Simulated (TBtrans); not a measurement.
# Nine atomic layers of CdS(001), S-terminated, between Ag(100) leads: one junction, two ways to compute it

The conductance of nine atomic layers of CdS(001), S-terminated, between Ag(100) leads, counted for one cell of the surface net, at zero bias, for electrons of each energy, on one geometry (PBE, SIESTA), by DZP basis; SZP basis. SZ, SZP and DZP are atomic-orbital bases of growing size. To fit on one net, parts of the stack are strained in the plane by up to 1.2 %. Both spins are treated alike.

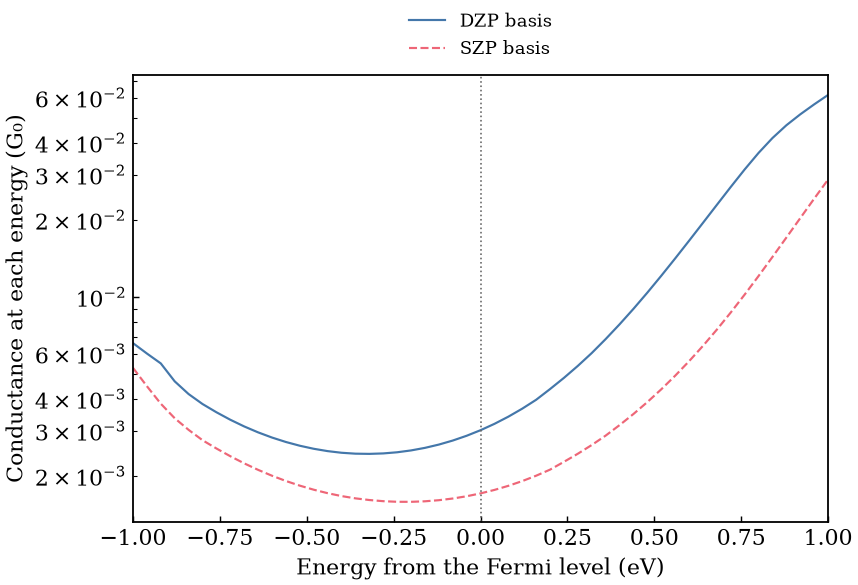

```
      run  conductance at the Fermi level (G₀ = 2e²/h)
DZP basis                                      0.00302
SZP basis                                      0.00171
```

At the Fermi level the largest conductance, 0.00302 G₀ (DZP basis), is 1.8 times the smallest, 0.00171 G₀ (SZP basis). Elsewhere in the window they part by up to a factor of 3.1. PBE makes the gap of a semiconductor too small, which as a rule lets too much through.

Measured cost of this study's runs, whether or not they are used above (TBtrans, transmission, PBE, Cd4Ag26S5, 35 atoms, k-mesh 6×6×2, transverse mesh 12×12), all on 4 MPI ranks of Arm Neoverse V2, shared host:

| basis | wall time |
| --- | --- |
| DZP | 5.5 min |
| SZP | 1.8 min |

Each time is that of one step. Some steps read the files of earlier runs, which need not all be listed here.
